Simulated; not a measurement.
A series of calculations on CH4Cl2Ge

Part 1: Relaxation

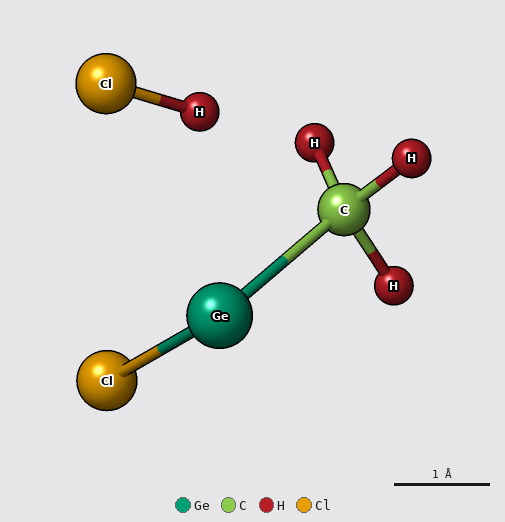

CH4Cl2Ge (started from a transition state, displaced along its imaginary mode), before the relaxation. A ball-and-stick model, seen at a tilt.

Method: RKS PBE0-D4/def2-TZVP.

Input file:
```yaml
crystal:
  periodic: [false, false, false]
  atoms:
    - {symbol: Ge, position_ang: [-0.269332, 0.391792, -1.407834]}
    - {symbol: C, position_ang: [0.850391, -0.047161, 0.214576]}
    - {symbol: H, position_ang: [-0.838414, -0.918410, 0.298211]}
    - {symbol: Cl, position_ang: [-1.878794, -1.370951, -0.103252]}
    - {symbol: Cl, position_ang: [-1.269255, 2.162584, -0.531461]}
    - {symbol: H, position_ang: [1.438706, -0.966733, 0.086443]}
    - {symbol: H, position_ang: [1.522637, 0.812820, 0.195980]}
    - {symbol: H, position_ang: [0.444062, -0.063942, 1.247337]}
basis:
  gaussian: {orbitals: def2-TZVP}
hamiltonian: {xc: pbe0, dispersion: d4}
relax: {f_tol: 0.005, max_steps: 200}
```

Run as
```bash
dft run in.yaml --threads 4 --pin off --events-out ev --progress --plain --max-ram 9574MiB
```

Where does the relaxation end?

Answer. The largest move after the best rigid fit is that of H3, 1.50 Å. By element the largest moves are H 1.50 Å, Cl 0.48 Å, C 0.36 Å, Ge 0.28 Å. Among the contacts that change: Ge1–H3 2.225 → 2.779 Å, Ge1–Cl4 2.720 → 2.896 Å, H3–Cl4 1.203 → 1.296 Å, Ge1–Cl5 2.214 → 2.258 Å. Bond angles that change, for instance: Ge1–C2–H8 123.2° → 112.8°, Ge1–C2–H7 99.0° → 106.8°, H7–C2–H8 104.7° → 108.0°. After 22 accepted moves (25 points after the start) the energy has fallen by 0.499 eV. The largest force component goes from 3.6 to 0.0028 eV/Å. The line search rejected the trial steps at points 8, 12, 16 of the run, counted from 0.

Step by step:

```json
{"step": "0", "E − E(0), eV": "0.0000", "largest force component, eV/Å": "3.6123", "note": ""}
{"step": "1", "E − E(0), eV": "-0.2967", "largest force component, eV/Å": "0.6108", "note": ""}
{"step": "2", "E − E(0), eV": "-0.3402", "largest force component, eV/Å": "0.7059", "note": ""}
{"step": "3", "E − E(0), eV": "-0.3784", "largest force component, eV/Å": "0.6102", "note": ""}
{"step": "4", "E − E(0), eV": "-0.4008", "largest force component, eV/Å": "0.3851", "note": ""}
{"step": "5", "E − E(0), eV": "-0.4179", "largest force component, eV/Å": "0.0930", "note": ""}
{"step": "6", "E − E(0), eV": "-0.4269", "largest force component, eV/Å": "0.1403", "note": ""}
{"step": "7", "E − E(0), eV": "-0.4325", "largest force component, eV/Å": "0.0970", "note": ""}
{"step": "8", "E − E(0), eV": "-0.4279", "largest force component, eV/Å": "0.8028", "note": "rejected"}
{"step": "9", "E − E(0), eV": "-0.4391", "largest force component, eV/Å": "0.0470", "note": ""}
{"step": "10", "E − E(0), eV": "-0.4433", "largest force component, eV/Å": "0.2236", "note": ""}
{"step": "11", "E − E(0), eV": "-0.4459", "largest force component, eV/Å": "0.5551", "note": ""}
{"step": "12", "E − E(0), eV": "-0.4439", "largest force component, eV/Å": "0.7589", "note": "rejected"}
{"step": "13", "E − E(0), eV": "-0.4589", "largest force component, eV/Å": "0.2358", "note": ""}
{"step": "14", "E − E(0), eV": "-0.4672", "largest force component, eV/Å": "0.1397", "note": ""}
{"step": "15", "E − E(0), eV": "-0.4759", "largest force component, eV/Å": "0.2580", "note": ""}
{"step": "16", "E − E(0), eV": "-0.4734", "largest force component, eV/Å": "0.7862", "note": "rejected"}
{"step": "17", "E − E(0), eV": "-0.4855", "largest force component, eV/Å": "0.1477", "note": ""}
{"step": "18", "E − E(0), eV": "-0.4932", "largest force component, eV/Å": "0.0776", "note": ""}
{"step": "19", "E − E(0), eV": "-0.4933", "largest force component, eV/Å": "0.2058", "note": ""}
{"step": "20", "E − E(0), eV": "-0.4967", "largest force component, eV/Å": "0.0735", "note": ""}
{"step": "21", "E − E(0), eV": "-0.4993", "largest force component, eV/Å": "0.0180", "note": ""}
{"step": "22", "E − E(0), eV": "-0.4994", "largest force component, eV/Å": "0.0110", "note": ""}
{"step": "23", "E − E(0), eV": "-0.4994", "largest force component, eV/Å": "0.0051", "note": ""}
{"step": "24", "E − E(0), eV": "-0.4994", "largest force component, eV/Å": "0.0057", "note": ""}
{"step": "25", "E − E(0), eV": "-0.4994", "largest force component, eV/Å": "0.0028", "note": ""}
```

Final geometry:

```xyz
8

Ge   -0.0366    0.2551   -1.3442
C     1.2000    0.0256    0.1928
H    -2.2549   -0.4242    0.1860
Cl   -1.8782   -1.6225   -0.1327
Cl   -1.3866    1.7459   -0.3185
H     1.8251   -0.8601    0.0569
H     1.8513    0.9075    0.2102
H     0.6799   -0.0273    1.1496
```

The end point in the same view:

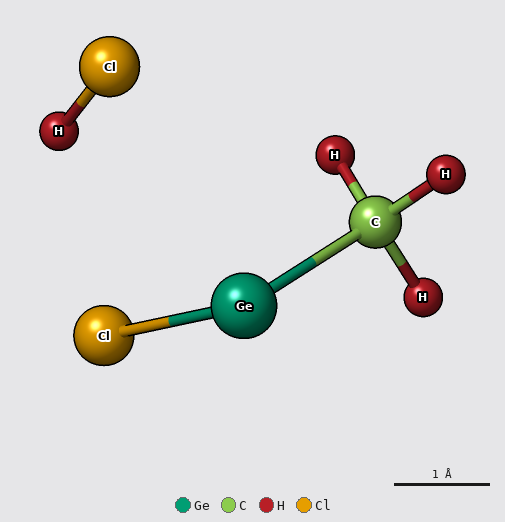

Part 2: Relaxation

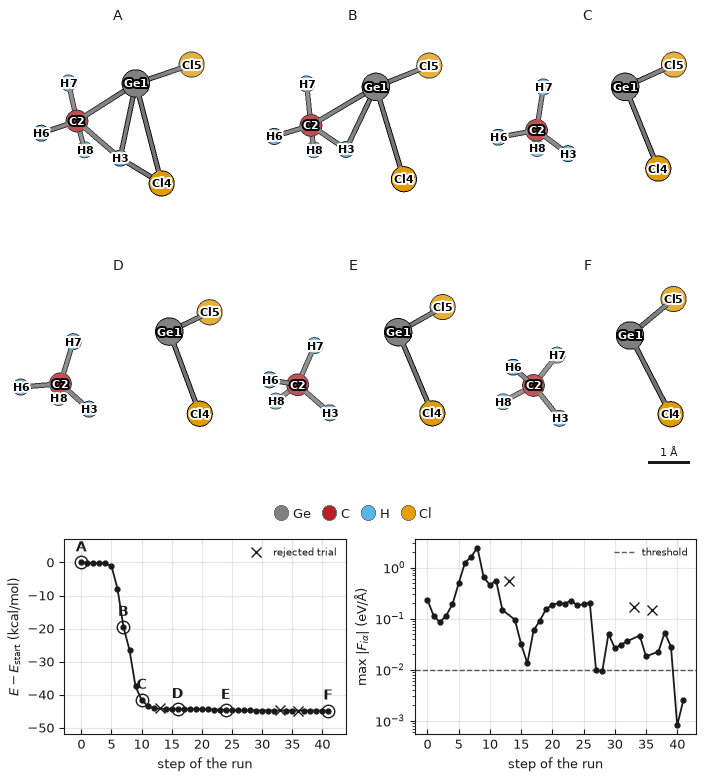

Frames of a relaxation of CH4Cl2Ge, marked on the history of the run. The picture is a ball-and-stick view, seen at a tilt.

All numbers below come from RKS PBE0-D4/def2-mTZVP.

The input:
```yaml
crystal:
  periodic: [false, false, false]
  atoms:
    - {symbol: Ge, position_ang: [-0.393939, 0.338903, -1.426893]}
    - {symbol: C, position_ang: [0.805787, -0.121976, 0.287354]}
    - {symbol: H, position_ang: [-0.595221, -0.755140, 0.233405]}
    - {symbol: Cl, position_ang: [-1.887309, -1.323501, -0.171127]}
    - {symbol: Cl, position_ang: [-1.269833, 2.155852, -0.536194]}
    - {symbol: H, position_ang: [1.438740, -0.993179, 0.113311]}
    - {symbol: H, position_ang: [1.407047, 0.785170, 0.160130]}
    - {symbol: H, position_ang: [0.494728, -0.086128, 1.340014]}
basis:
  gaussian: {orbitals: def2-mTZVP}
hamiltonian: {xc: pbe0, dispersion: d4}
relax: {f_tol: 0.01, max_steps: 60, escape_saddle: false}
```

Run as
```bash
dft run in.yaml --threads 4 --pin off --events-out ev --progress --plain --max-ram 9574MiB
```

What happens along the run?

The largest move after the best rigid fit is that of H8, 1.29 Å. By element the largest moves are H 1.29 Å, Cl 1.15 Å, Ge 0.79 Å, C 0.58 Å. Among the contacts that change: H3–Cl4 1.468 → 3.319 Å, Ge1–C2 2.143 → 3.408 Å, Ge1–H3 1.999 → 3.217 Å, C2–H3 1.538 → 1.090 Å. Bonds break, among them: Ge1–C2 (2.14 → 3.41 Å), H3–Cl4 (1.47 → 3.32 Å). Bond angles that change, for instance: H7–C2–H8 103.9° → 108.8°, Cl4–Ge1–Cl5 96.0° → 100.1°. Over 38 accepted moves (41 points after the start) the energy falls by 44.8 kcal/mol. The largest force component goes from 0.23 to 0.0026 eV/Å. The line search rejected the trial steps at points 13, 33, 36 of the run, counted from 0. The forces were under the threshold at step 27 (counted from 0), but the run went on from there. The run took 2.4 min on 4 threads of Intel Xeon @ 2.50GHz, with other jobs on the host. From step 0 to 7: H3 moves most (0.36 Å), energy −19.5 kcal/mol. From step 7 to 10: Cl4 moves most (0.58 Å), energy −22.0 kcal/mol. From step 10 to 16: Ge1 moves most (0.42 Å), energy −2.82 kcal/mol. From step 16 to 24: H6 moves most (0.51 Å), energy −0.25 kcal/mol. From step 24 to 41: H7 moves most (0.40 Å), energy −0.19 kcal/mol.

Part 3: Path

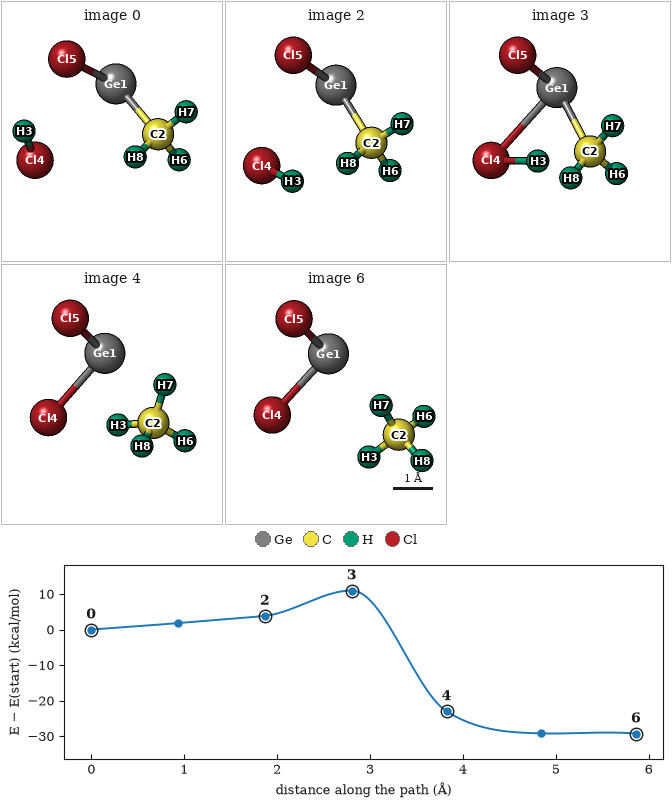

A nudged-elastic-band calculation for CH4Cl2Ge, made up at the start of CH3ClGe and HCl. Images are numbered from 0 (start) to 6 (end). Style: ball-and-stick. Shown from a free direction.

These are results of an electronic-structure code, RKS PBE0-D4/def2-SVP, not measurements.

Input file:
```yaml
crystal:
  periodic: [false, false, false]
  atoms:
    - {symbol: Ge, position_ang: [-0.144084, 0.316834, -1.323710]}
    - {symbol: C, position_ang: [1.207992, 0.078713, 0.111357]}
    - {symbol: H, position_ang: [-2.212839, -0.549302, 0.317647]}
    - {symbol: Cl, position_ang: [-1.801874, -1.709833, -0.087142]}
    - {symbol: Cl, position_ang: [-1.488800, 1.684676, -0.132912]}
    - {symbol: H, position_ang: [1.864183, -0.765729, -0.112225]}
    - {symbol: H, position_ang: [1.815254, 0.991497, 0.129469]}
    - {symbol: H, position_ang: [0.760170, -0.046858, 1.097515]}
basis:
  gaussian: {orbitals: def2-SVP}
hamiltonian: {xc: pbe0, dispersion: d4}
neb:
  images: 5
  climbing: true
  max_iterations: 40
  initial_path: idpp
  final_atoms:
    - {symbol: Ge, position_ang: [-1.026689, 0.155154, -1.877178]}
    - {symbol: C, position_ang: [1.019852, -0.287849, 0.786911]}
    - {symbol: H, position_ang: [0.118249, -0.881791, 0.939648]}
    - {symbol: Cl, position_ang: [-2.633348, -0.909521, -0.846949]}
    - {symbol: Cl, position_ang: [-1.458979, 2.198305, -1.233107]}
    - {symbol: H, position_ang: [1.530009, -0.607606, -0.123216]}
    - {symbol: H, position_ang: [0.761172, 0.769355, 0.720080]}
    - {symbol: H, position_ang: [1.689735, -0.436047, 1.633812]}
```

Command:
```bash
dft run in.yaml --threads 4 --pin off --events-out ev --progress --plain --max-ram 9574MiB
```

What happens along the path, and what is the barrier?

The energy climbs by 11.0 kcal/mol to image 3 and then falls by 40.2 kcal/mol, so the end point sits at −29.2 kcal/mol. Breaking: Ge1–C2 (1.99 → 2.15 at the top → 3.39 Å), H3–Cl4 (1.30 → 1.48 at the top → 3.28 Å). Forming: C2–H3 (3.48 → 1.52 at the top → 1.09 Å), Ge1–Cl4 (2.90 → 2.57 at the top → 2.19 Å). The band converged in 18 iterations. The largest component of the band force went from 3.7 to 0.01 eV/Å. The climbing image converged on the top of the path. The largest force component is 0.29 eV/Å at the start and 0.29 eV/Å at the end; unless such forces sit on atoms held in place, that end is no minimum, and the barrier measured from it can be far off.

Limits of the set-up: the start holds two separate molecules, 2.4 Å apart at their closest, whose relative position is a soft coordinate.

The run took 5.8 min on 4 threads of Intel Xeon @ 2.50GHz, with other jobs on the host.
